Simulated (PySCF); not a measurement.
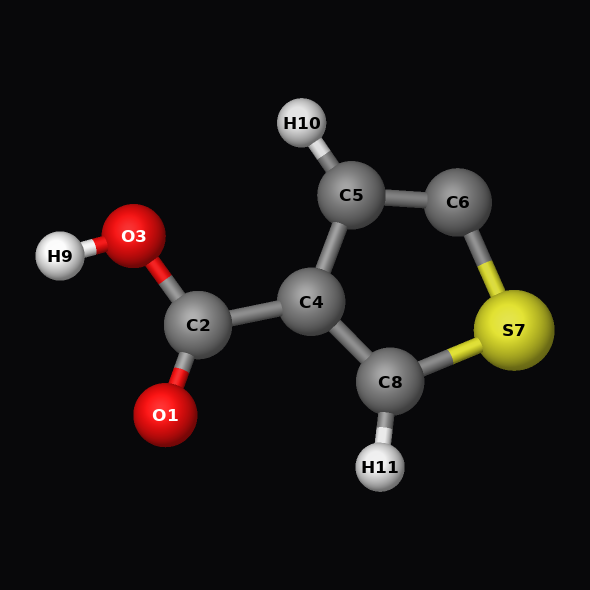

State: neutral, doublet. The geometry was computed by an optimisation with GFN2-xTB. No frequency run is at hand to confirm it as a minimum. Level of theory: UKS B3LYP, pcH-1 on C H O S, non-relativistic (PySCF 2.14.0).

Give the isotropic hyperfine couplings (Fermi-contact term alone) of O1, C2, O3, C4, C5, C6, S7, C8, H9, H10, H11.

```json
{"atom": "O1", "isotope": "17O", "a_iso (MHz)": "−2.6"}
{"atom": "C2", "isotope": "13C", "a_iso (MHz)": "5.6"}
{"atom": "O3", "isotope": "17O", "a_iso (MHz)": "0.4"}
{"atom": "C4", "isotope": "13C", "a_iso (MHz)": "57.3"}
{"atom": "C5", "isotope": "13C", "a_iso (MHz)": "25.7"}
{"atom": "C6", "isotope": "13C", "a_iso (MHz)": "527.4"}
{"atom": "S7", "isotope": "33S", "a_iso (MHz)": "57.0"}
{"atom": "C8", "isotope": "13C", "a_iso (MHz)": "25.6"}
{"atom": "H9", "isotope": "1H", "a_iso (MHz)": "−0.3"}
{"atom": "H10", "isotope": "1H", "a_iso (MHz)": "36.8"}
{"atom": "H11", "isotope": "1H", "a_iso (MHz)": "21.4"}
```

Run time: the PySCF run behind this (11 atoms in its input) needed 55 s of wall time on one thread of Arm Neoverse V2, with a peak memory of 0.87 GiB. The host was shared with other jobs.
